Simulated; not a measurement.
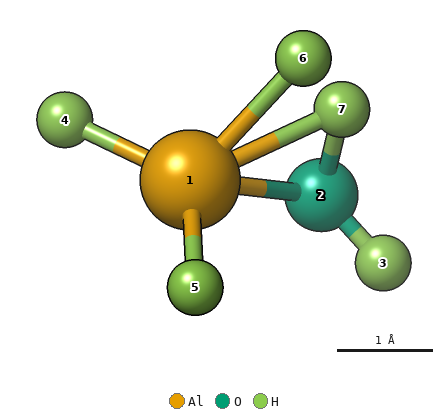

Figure 1. The structure as given in the input (ball-and-stick view, seen at a tilt; atoms are numbered from 1 in the order of the input). Sticks mark near contacts.

## Molecular dynamics, with input and output: AlH$_{5}$O (part 1 of 4)

System: AlH$_{5}$O.
Method: RKS B3LYP-D4/def2-SVP.

It belongs to a series of runs on one base structure; here: dynamics from the highest image of the converged band. Figures and captions count atoms from 1; the log counts them from 0 in places.

What the program printed
```
Engine: dft, aarch64-unknown-linux-gnu
Functional definition: B3LYP
  parameter a0 = 0.2
  parameter ax = 0.72
  parameter ac = 0.81
  exchange = (1 - a0 - ax)*slater_x + ax*b88_x + a0*exact_x
  correlation = (1 - ac)*vwn_rpa_c + ac*lyp_c
588 factors; integrals over basis functions are off by at most 2.8e-4 eV
mean field evaluation 1: about -8717.7521 eV, gradient 4.7e1 eV
mean field evaluation 2: about -8708.0521 eV, gradient 8.6e1 eV
mean field evaluation 4: about -8721.7379 eV, gradient 8.5e-1 eV
mean field evaluation 8: about -8721.7397 eV, gradient 3.1e-3 eV
mean field -8721.73967846 eV, -320.5180213760 hartree, gradient 7.0e-5 eV, S^2 0.000000; 0 other end points of the search recorded, 0 dependent functions left out
the calculation of the forces begins
reference -8721.73990563 eV, -320.5180297242 hartree; 13, 13 occupied and 44, 44 virtual orbitals, 588 factors
md step     0: t =     0.00 fs  T =   100.0 K  F+E_penalty+E_count = -8721.86199431 eV  E_kin = 0.064630 eV  conserved = -8721.79736431 eV  (20 SCF iters)
these checks for a lower state are left out or cut short: starts, cluster_reference, orbital_swaps, neighbouring_geometries, increment
588 factors; integrals over basis functions are off by at most 2.8e-4 eV
mean field evaluation 16: about -8721.7392 eV, gradient 2.3e-5 eV
mean field -8721.73915678 eV, -320.5180022044 hartree, gradient 2.7e-5 eV, S^2 0.000000; 0 other end points of the search recorded, 0 dependent functions left out
the calculation of the forces begins
reference -8721.73938400 eV, -320.5180105547 hartree; 13, 13 occupied and 44, 44 virtual orbitals, 588 factors
md step     1: t =     0.50 fs  T =    99.1 K  F+E_penalty+E_count = -8721.86138254 eV  E_kin = 0.064024 eV  conserved = -8721.79735846 eV  (21 SCF iters)
[... from here on the SCF iterations and repeated set-up lines of each step are left out, up to the last step ...]
md step     2: t =     1.00 fs  T =    96.6 K  F+E_penalty+E_count = -8721.85976110 eV  E_kin = 0.062417 eV  conserved = -8721.79734457 eV  (21 SCF iters)
md step     3: t =     1.50 fs  T =    92.9 K  F+E_penalty+E_count = -8721.85734807 eV  E_kin = 0.060023 eV  conserved = -8721.79732457 eV  (21 SCF iters)
md step     4: t =     2.00 fs  T =    88.4 K  F+E_penalty+E_count = -8721.85446015 eV  E_kin = 0.057159 eV  conserved = -8721.79730072 eV  (21 SCF iters)
md step     5: t =     2.50 fs  T =    83.9 K  F+E_penalty+E_count = -8721.85147707 eV  E_kin = 0.054202 eV  conserved = -8721.79727520 eV  (21 SCF iters)
md step     6: t =     3.00 fs  T =    79.8 K  F+E_penalty+E_count = -8721.84880687 eV  E_kin = 0.051557 eV  conserved = -8721.79724980 eV  (21 SCF iters)
md step     7: t =     3.50 fs  T =    76.8 K  F+E_penalty+E_count = -8721.84685734 eV  E_kin = 0.049632 eV  conserved = -8721.79722580 eV  (21 SCF iters)
md step     8: t =     4.00 fs  T =    75.5 K  F+E_penalty+E_count = -8721.84601498 eV  E_kin = 0.048811 eV  conserved = -8721.79720409 eV  (21 SCF iters)
md step     9: t =     4.50 fs  T =    76.5 K  F+E_penalty+E_count = -8721.84663107 eV  E_kin = 0.049446 eV  conserved = -8721.79718514 eV  (21 SCF iters)
md step    10: t =     5.00 fs  T =    80.2 K  F+E_penalty+E_count = -8721.84901346 eV  E_kin = 0.051844 eV  conserved = -8721.79716925 eV  (21 SCF iters)
md step    11: t =     5.50 fs  T =    87.1 K  F+E_penalty+E_count = -8721.85342294 eV  E_kin = 0.056266 eV  conserved = -8721.79715644 eV  (21 SCF iters)
md step    12: t =     6.00 fs  T =    97.4 K  F+E_penalty+E_count = -8721.86007377 eV  E_kin = 0.062927 eV  conserved = -8721.79714670 eV  (21 SCF iters)
md step    13: t =     6.50 fs  T =   111.4 K  F+E_penalty+E_count = -8721.86913722 eV  E_kin = 0.071997 eV  conserved = -8721.79714004 eV  (22 SCF iters)
md step    14: t =     7.00 fs  T =   129.4 K  F+E_penalty+E_count = -8721.88074499 eV  E_kin = 0.083608 eV  conserved = -8721.79713713 eV  (22 SCF iters)
md step    15: t =     7.50 fs  T =   151.4 K  F+E_penalty+E_count = -8721.89498465 eV  E_kin = 0.097845 eV  conserved = -8721.79714013 eV  (22 SCF iters)
md step    16: t =     8.00 fs  T =   177.5 K  F+E_penalty+E_count = -8721.91187516 eV  E_kin = 0.114721 eV  conserved = -8721.79715388 eV  (22 SCF iters)
md step    17: t =     8.50 fs  T =   207.5 K  F+E_penalty+E_count = -8721.93130679 eV  E_kin = 0.134121 eV  conserved = -8721.79718590 eV  (22 SCF iters)
md step    18: t =     9.00 fs  T =   240.9 K  F+E_penalty+E_count = -8721.95293917 eV  E_kin = 0.155692 eV  conserved = -8721.79724668 eV  (21 SCF iters)
md step    19: t =     9.50 fs  T =   276.5 K  F+E_penalty+E_count = -8721.97606755 eV  E_kin = 0.178723 eV  conserved = -8721.79734500 eV  (21 SCF iters)
md step    20: t =    10.00 fs  T =   312.6 K  F+E_penalty+E_count = -8721.99952020 eV  E_kin = 0.202041 eV  conserved = -8721.79747907 eV  (21 SCF iters, 3 dispersion substeps)
md step    21: t =    10.50 fs  T =   346.7 K  F+E_penalty+E_count = -8722.02171485 eV  E_kin = 0.224091 eV  conserved = -8721.79762417 eV  (21 SCF iters, 3 dispersion substeps)
md step    22: t =    11.00 fs  T =   376.5 K  F+E_penalty+E_count = -8722.04104799 eV  E_kin = 0.243324 eV  conserved = -8721.79772412 eV  (21 SCF iters, 3 dispersion substeps)
md step    23: t =    11.50 fs  T =   400.7 K  F+E_penalty+E_count = -8722.05670534 eV  E_kin = 0.259000 eV  conserved = -8721.79770550 eV  (21 SCF iters, 3 dispersion substeps)
md step    24: t =    12.00 fs  T =   421.0 K  F+E_penalty+E_count = -8722.06964421 eV  E_kin = 0.272113 eV  conserved = -8721.79753104 eV  (21 SCF iters, 3 dispersion substeps)
md step    25: t =    12.50 fs  T =   442.1 K  F+E_penalty+E_count = -8722.08297681 eV  E_kin = 0.285708 eV  conserved = -8721.79726836 eV  (21 SCF iters, 3 dispersion substeps)
md step    26: t =    13.00 fs  T =   470.0 K  F+E_penalty+E_count = -8722.10083995 eV  E_kin = 0.303744 eV  conserved = -8721.79709561 eV  (21 SCF iters, 3 dispersion substeps)
md step    27: t =    13.50 fs  T =   508.4 K  F+E_penalty+E_count = -8722.12579013 eV  E_kin = 0.328608 eV  conserved = -8721.79718217 eV  (21 SCF iters, 3 dispersion substeps)
md step    28: t =    14.00 fs  T =   555.4 K  F+E_penalty+E_count = -8722.15645983 eV  E_kin = 0.358932 eV  conserved = -8721.79752818 eV  (21 SCF iters, 3 dispersion substeps)
md step    29: t =    14.50 fs  T =   603.0 K  F+E_penalty+E_count = -8722.18767101 eV  E_kin = 0.389729 eV  conserved = -8721.79794218 eV  (21 SCF iters, 3 dispersion substeps)
md step    30: t =    15.00 fs  T =   642.2 K  F+E_penalty+E_count = -8722.21326237 eV  E_kin = 0.415068 eV  conserved = -8721.79819441 eV  (21 SCF iters, 3 dispersion substeps)
md step    31: t =    15.50 fs  T =   667.4 K  F+E_penalty+E_count = -8722.22949495 eV  E_kin = 0.431320 eV  conserved = -8721.79817493 eV  (21 SCF iters, 3 dispersion substeps)
md step    32: t =    16.00 fs  T =   679.0 K  F+E_penalty+E_count = -8722.23674635 eV  E_kin = 0.438820 eV  conserved = -8721.79792603 eV  (21 SCF iters, 3 dispersion substeps)
md step    33: t =    16.50 fs  T =   682.9 K  F+E_penalty+E_count = -8722.23894379 eV  E_kin = 0.441370 eV  conserved = -8721.79757364 eV  (21 SCF iters, 3 dispersion substeps)
md step    34: t =    17.00 fs  T =   687.6 K  F+E_penalty+E_count = -8722.24167381 eV  E_kin = 0.444425 eV  conserved = -8721.79724837 eV  (21 SCF iters, 3 dispersion substeps)
md step    35: t =    17.50 fs  T =   701.0 K  F+E_penalty+E_count = -8722.25013241 eV  E_kin = 0.453086 eV  conserved = -8721.79704595 eV  (21 SCF iters, 3 dispersion substeps)
md step    36: t =    18.00 fs  T =   728.1 K  F+E_penalty+E_count = -8722.26757149 eV  E_kin = 0.470552 eV  conserved = -8721.79701942 eV  (20 SCF iters, 3 dispersion substeps)
md step    37: t =    18.50 fs  T =   769.4 K  F+E_penalty+E_count = -8722.29441684 eV  E_kin = 0.497234 eV  conserved = -8721.79718273 eV  (21 SCF iters, 3 dispersion substeps)
md step    38: t =    19.00 fs  T =   820.9 K  F+E_penalty+E_count = -8722.32804788 eV  E_kin = 0.530540 eV  conserved = -8721.79750779 eV  (21 SCF iters, 3 dispersion substeps)
md step    39: t =    19.50 fs  T =   874.8 K  F+E_penalty+E_count = -8722.36329231 eV  E_kin = 0.565380 eV  conserved = -8721.79791258 eV  (22 SCF iters, 3 dispersion substeps)
md step    40: t =    20.00 fs  T =   921.5 K  F+E_penalty+E_count = -8722.39379850 eV  E_kin = 0.595546 eV  conserved = -8721.79825239 eV  (20 SCF iters, 3 dispersion substeps)
md step    41: t =    20.50 fs  T =   953.1 K  F+E_penalty+E_count = -8722.41434551 eV  E_kin = 0.615998 eV  conserved = -8721.79834759 eV  (21 SCF iters, 3 dispersion substeps)
md step    42: t =    21.00 fs  T =   967.8 K  F+E_penalty+E_count = -8722.42356028 eV  E_kin = 0.625476 eV  conserved = -8721.79808451 eV  (19 SCF iters, 3 dispersion substeps)
md step    43: t =    21.50 fs  T =   971.6 K  F+E_penalty+E_count = -8722.42548331 eV  E_kin = 0.627926 eV  conserved = -8721.79755719 eV  (19 SCF iters, 3 dispersion substeps)
md step    44: t =    22.00 fs  T =   976.1 K  F+E_penalty+E_count = -8722.42797850 eV  E_kin = 0.630878 eV  conserved = -8721.79710061 eV  (19 SCF iters, 3 dispersion substeps)
md step    45: t =    22.50 fs  T =   991.3 K  F+E_penalty+E_count = -8722.43773379 eV  E_kin = 0.640667 eV  conserved = -8721.79706705 eV  (19 SCF iters, 3 dispersion substeps)
md step    46: t =    23.00 fs  T =  1017.6 K  F+E_penalty+E_count = -8722.45518290 eV  E_kin = 0.657684 eV  conserved = -8721.79749879 eV  (21 SCF iters, 3 dispersion substeps)
md step    47: t =    23.50 fs  T =  1045.7 K  F+E_penalty+E_count = -8722.47392085 eV  E_kin = 0.675841 eV  conserved = -8721.79808015 eV  (21 SCF iters, 3 dispersion substeps)
md step    48: t =    24.00 fs  T =  1062.7 K  F+E_penalty+E_count = -8722.48526297 eV  E_kin = 0.686829 eV  conserved = -8721.79843425 eV  (21 SCF iters, 3 dispersion substeps)
md step    49: t =    24.50 fs  T =  1060.5 K  F+E_penalty+E_count = -8722.48382126 eV  E_kin = 0.685417 eV  conserved = -8721.79840405 eV  (21 SCF iters, 3 dispersion substeps)
md step    50: t =    25.00 fs  T =  1039.7 K  F+E_penalty+E_count = -8722.47000374 eV  E_kin = 0.671929 eV  conserved = -8721.79807456 eV  (21 SCF iters, 3 dispersion substeps)
md step    51: t =    25.50 fs  T =  1007.7 K  F+E_penalty+E_count = -8722.44889601 eV  E_kin = 0.651262 eV  conserved = -8721.79763364 eV  (21 SCF iters, 3 dispersion substeps)
md step    52: t =    26.00 fs  T =   975.1 K  F+E_penalty+E_count = -8722.42742921 eV  E_kin = 0.630178 eV  conserved = -8721.79725150 eV  (21 SCF iters, 3 dispersion substeps)
md step    53: t =    26.50 fs  T =   951.0 K  F+E_penalty+E_count = -8722.41167608 eV  E_kin = 0.614640 eV  conserved = -8721.79703563 eV  (21 SCF iters, 3 dispersion substeps)
md step    54: t =    27.00 fs  T =   940.8 K  F+E_penalty+E_count = -8722.40506496 eV  E_kin = 0.608032 eV  conserved = -8721.79703331 eV  (21 SCF iters, 3 dispersion substeps)
md step    55: t =    27.50 fs  T =   944.3 K  F+E_penalty+E_count = -8722.40756842 eV  E_kin = 0.610327 eV  conserved = -8721.79724148 eV  (20 SCF iters, 3 dispersion substeps)
md step    56: t =    28.00 fs  T =   956.5 K  F+E_penalty+E_count = -8722.41576440 eV  E_kin = 0.618162 eV  conserved = -8721.79760225 eV  (20 SCF iters, 3 dispersion substeps)
md step    57: t =    28.50 fs  T =   968.3 K  F+E_penalty+E_count = -8722.42382407 eV  E_kin = 0.625834 eV  conserved = -8721.79798992 eV  (20 SCF iters, 3 dispersion substeps)
md step    58: t =    29.00 fs  T =   970.7 K  F+E_penalty+E_count = -8722.42557049 eV  E_kin = 0.627354 eV  conserved = -8721.79821610 eV  (21 SCF iters, 3 dispersion substeps)
md step    59: t =    29.50 fs  T =   958.2 K  F+E_penalty+E_count = -8722.41741144 eV  E_kin = 0.619308 eV  conserved = -8721.79810301 eV  (20 SCF iters, 3 dispersion substeps)
md step    60: t =    30.00 fs  T =   933.5 K  F+E_penalty+E_count = -8722.40094366 eV  E_kin = 0.603307 eV  conserved = -8721.79763625 eV  (21 SCF iters, 3 dispersion substeps)
md step    61: t =    30.50 fs  T =   906.5 K  F+E_penalty+E_count = -8722.38298364 eV  E_kin = 0.585900 eV  conserved = -8721.79708345 eV  (21 SCF iters, 3 dispersion substeps)
md step    62: t =    31.00 fs  T =   889.1 K  F+E_penalty+E_count = -8722.37152067 eV  E_kin = 0.574657 eV  conserved = -8721.79686389 eV  (21 SCF iters, 3 dispersion substeps)
md step    63: t =    31.50 fs  T =   885.8 K  F+E_penalty+E_count = -8722.36967374 eV  E_kin = 0.572495 eV  conserved = -8721.79717886 eV  (21 SCF iters, 3 dispersion substeps)
md step    64: t =    32.00 fs  T =   889.8 K  F+E_penalty+E_count = -8722.37286455 eV  E_kin = 0.575065 eV  conserved = -8721.79779953 eV  (21 SCF iters, 3 dispersion substeps)
md step    65: t =    32.50 fs  T =   887.8 K  F+E_penalty+E_count = -8722.37207144 eV  E_kin = 0.573775 eV  conserved = -8721.79829660 eV  (21 SCF iters, 3 dispersion substeps)
md step    66: t =    33.00 fs  T =   869.0 K  F+E_penalty+E_count = -8722.36003779 eV  E_kin = 0.561629 eV  conserved = -8721.79840877 eV  (21 SCF iters, 3 dispersion substeps)
md step    67: t =    33.50 fs  T =   831.0 K  F+E_penalty+E_count = -8722.33522243 eV  E_kin = 0.537061 eV  conserved = -8721.79816144 eV  (21 SCF iters, 3 dispersion substeps)
md step    68: t =    34.00 fs  T =   779.6 K  F+E_penalty+E_count = -8722.30159159 eV  E_kin = 0.503852 eV  conserved = -8721.79773939 eV  (21 SCF iters, 3 dispersion substeps)
md step    69: t =    34.50 fs  T =   725.0 K  F+E_penalty+E_count = -8722.26590361 eV  E_kin = 0.468573 eV  conserved = -8721.79733107 eV  (21 SCF iters, 3 dispersion substeps)
md step    70: t =    35.00 fs  T =   677.2 K  F+E_penalty+E_count = -8722.23476429 eV  E_kin = 0.437704 eV  conserved = -8721.79706055 eV  (21 SCF iters, 3 dispersion substeps)
md step    71: t =    35.50 fs  T =   643.1 K  F+E_penalty+E_count = -8722.21259311 eV  E_kin = 0.415607 eV  conserved = -8721.79698648 eV  (20 SCF iters, 3 dispersion substeps)
md step    72: t =    36.00 fs  T =   624.3 K  F+E_penalty+E_count = -8722.20061936 eV  E_kin = 0.403500 eV  conserved = -8721.79711980 eV  (21 SCF iters, 3 dispersion substeps)
md step    73: t =    36.50 fs  T =   617.8 K  F+E_penalty+E_count = -8722.19669657 eV  E_kin = 0.399267 eV  conserved = -8721.79742916 eV  (21 SCF iters, 3 dispersion substeps)
md step    74: t =    37.00 fs  T =   615.9 K  F+E_penalty+E_count = -8722.19586240 eV  E_kin = 0.398033 eV  conserved = -8721.79782892 eV  (21 SCF iters, 3 dispersion substeps)
md step    75: t =    37.50 fs  T =   609.1 K  F+E_penalty+E_count = -8722.19179717 eV  E_kin = 0.393631 eV  conserved = -8721.79816638 eV  (21 SCF iters, 3 dispersion substeps)
md step    76: t =    38.00 fs  T =   589.6 K  F+E_penalty+E_count = -8722.17929566 eV  E_kin = 0.381049 eV  conserved = -8721.79824662 eV  (21 SCF iters, 3 dispersion substeps)
md step    77: t =    38.50 fs  T =   556.0 K  F+E_penalty+E_count = -8722.15725065 eV  E_kin = 0.359313 eV  conserved = -8721.79793781 eV  (21 SCF iters, 3 dispersion substeps)
md step    78: t =    39.00 fs  T =   515.5 K  F+E_penalty+E_count = -8722.13048632 eV  E_kin = 0.333155 eV  conserved = -8721.79733140 eV  (20 SCF iters, 3 dispersion substeps)
md step    79: t =    39.50 fs  T =   481.8 K  F+E_penalty+E_count = -8722.10817033 eV  E_kin = 0.311381 eV  conserved = -8721.79678918 eV  (21 SCF iters, 3 dispersion substeps)
md step    80: t =    40.00 fs  T =   466.7 K  F+E_penalty+E_count = -8722.09836084 eV  E_kin = 0.301654 eV  conserved = -8721.79670703 eV  (21 SCF iters, 3 dispersion substeps)
md step    81: t =    40.50 fs  T =   472.1 K  F+E_penalty+E_count = -8722.10223803 eV  E_kin = 0.305087 eV  conserved = -8721.79715070 eV  (21 SCF iters, 3 dispersion substeps)
md step    82: t =    41.00 fs  T =   487.9 K  F+E_penalty+E_count = -8722.11314328 eV  E_kin = 0.315353 eV  conserved = -8721.79779068 eV  (22 SCF iters, 3 dispersion substeps)
md step    83: t =    41.50 fs  T =   500.0 K  F+E_penalty+E_count = -8722.12133885 eV  E_kin = 0.323119 eV  conserved = -8721.79822008 eV  (20 SCF iters, 3 dispersion substeps)
md step    84: t =    42.00 fs  T =   497.9 K  F+E_penalty+E_count = -8722.12006718 eV  E_kin = 0.321805 eV  conserved = -8721.79826205 eV  (21 SCF iters, 3 dispersion substeps)
md step    85: t =    42.50 fs  T =   480.3 K  F+E_penalty+E_count = -8722.10841261 eV  E_kin = 0.310417 eV  conserved = -8721.79799516 eV  (21 SCF iters, 3 dispersion substeps)
md step    86: t =    43.00 fs  T =   452.9 K  F+E_penalty+E_count = -8722.09032861 eV  E_kin = 0.292722 eV  conserved = -8721.79760618 eV  (21 SCF iters, 3 dispersion substeps)
md step    87: t =    43.50 fs  T =   424.9 K  F+E_penalty+E_count = -8722.07184565 eV  E_kin = 0.274582 eV  conserved = -8721.79726321 eV  (21 SCF iters, 3 dispersion substeps)
md step    88: t =    44.00 fs  T =   404.3 K  F+E_penalty+E_count = -8722.05839854 eV  E_kin = 0.261328 eV  conserved = -8721.79707096 eV  (21 SCF iters, 3 dispersion substeps)
md step    89: t =    44.50 fs  T =   396.1 K  F+E_penalty+E_count = -8722.05307159 eV  E_kin = 0.255995 eV  conserved = -8721.79707623 eV  (21 SCF iters, 3 dispersion substeps)
md step    90: t =    45.00 fs  T =   400.0 K  F+E_penalty+E_count = -8722.05578604 eV  E_kin = 0.258508 eV  conserved = -8721.79727848 eV  (21 SCF iters, 3 dispersion substeps)
md step    91: t =    45.50 fs  T =   411.1 K  F+E_penalty+E_count = -8722.06331352 eV  E_kin = 0.265688 eV  conserved = -8721.79762536 eV  (21 SCF iters, 3 dispersion substeps)
md step    92: t =    46.00 fs  T =   421.1 K  F+E_penalty+E_count = -8722.07017914 eV  E_kin = 0.272183 eV  conserved = -8721.79799625 eV  (21 SCF iters, 3 dispersion substeps)
md step    93: t =    46.50 fs  T =   421.5 K  F+E_penalty+E_count = -8722.07063578 eV  E_kin = 0.272428 eV  conserved = -8721.79820729 eV  (20 SCF iters, 3 dispersion substeps)
md step    94: t =    47.00 fs  T =   407.6 K  F+E_penalty+E_count = -8722.06153641 eV  E_kin = 0.263456 eV  conserved = -8721.79808052 eV  (21 SCF iters, 3 dispersion substeps)
md step    95: t =    47.50 fs  T =   382.7 K  F+E_penalty+E_count = -8722.04492545 eV  E_kin = 0.247327 eV  conserved = -8721.79759802 eV  (21 SCF iters, 3 dispersion substeps)
md step    96: t =    48.00 fs  T =   357.5 K  F+E_penalty+E_count = -8722.02808909 eV  E_kin = 0.231066 eV  conserved = -8721.79702265 eV  (21 SCF iters, 3 dispersion substeps)
md step    97: t =    48.50 fs  T =   344.7 K  F+E_penalty+E_count = -8722.01952883 eV  E_kin = 0.222758 eV  conserved = -8721.79677124 eV  (21 SCF iters, 3 dispersion substeps)
md step    98: t =    49.00 fs  T =   349.5 K  F+E_penalty+E_count = -8722.02290605 eV  E_kin = 0.225859 eV  conserved = -8721.79704702 eV  (19 SCF iters, 3 dispersion substeps)
md step    99: t =    49.50 fs  T =   366.0 K  F+E_penalty+E_count = -8722.03416495 eV  E_kin = 0.236535 eV  conserved = -8721.79763040 eV  (21 SCF iters, 3 dispersion substeps)
md step   100: t =    50.00 fs  T =   381.5 K  F+E_penalty+E_count = -8722.04469030 eV  E_kin = 0.246585 eV  conserved = -8721.79810511 eV  (21 SCF iters, 3 dispersion substeps)
md step   101: t =    50.50 fs  T =   385.5 K  F+E_penalty+E_count = -8722.04737090 eV  E_kin = 0.249145 eV  conserved = -8721.79822572 eV  (20 SCF iters, 3 dispersion substeps)
md step   102: t =    51.00 fs  T =   375.0 K  F+E_penalty+E_count = -8722.04036927 eV  E_kin = 0.242344 eV  conserved = -8721.79802488 eV  (21 SCF iters, 3 dispersion substeps)
md step   103: t =    51.50 fs  T =   354.5 K  F+E_penalty+E_count = -8722.02682139 eV  E_kin = 0.229142 eV  conserved = -8721.79767964 eV  (21 SCF iters, 3 dispersion substeps)
md step   104: t =    52.00 fs  T =   332.5 K  F+E_penalty+E_count = -8722.01223720 eV  E_kin = 0.214881 eV  conserved = -8721.79735627 eV  (22 SCF iters, 3 dispersion substeps)
md step   105: t =    52.50 fs  T =   316.8 K  F+E_penalty+E_count = -8722.00188264 eV  E_kin = 0.204730 eV  conserved = -8721.79715238 eV  (21 SCF iters, 3 dispersion substeps)
md step   106: t =    53.00 fs  T =   312.6 K  F+E_penalty+E_count = -8721.99913865 eV  E_kin = 0.202031 eV  conserved = -8721.79710778 eV  (21 SCF iters, 3 dispersion substeps)
md step   107: t =    53.50 fs  T =   321.1 K  F+E_penalty+E_count = -8722.00477782 eV  E_kin = 0.207550 eV  conserved = -8721.79722808 eV  (20 SCF iters, 3 dispersion substeps)
```

Run time: the B3LYP-D4/def2-SVP dynamics run behind this (7 atoms in its input) took 6.2 min of wall time on one thread of Arm Neoverse N1, with a peak memory of 0.1 GiB. Launch command: `dft run input.yaml --threads 1 --pin off --max-ram 2048MiB --backend cpu --events-out ev --progress --plain --runs-dir out`. The host was shared with other jobs. The program was a development build.
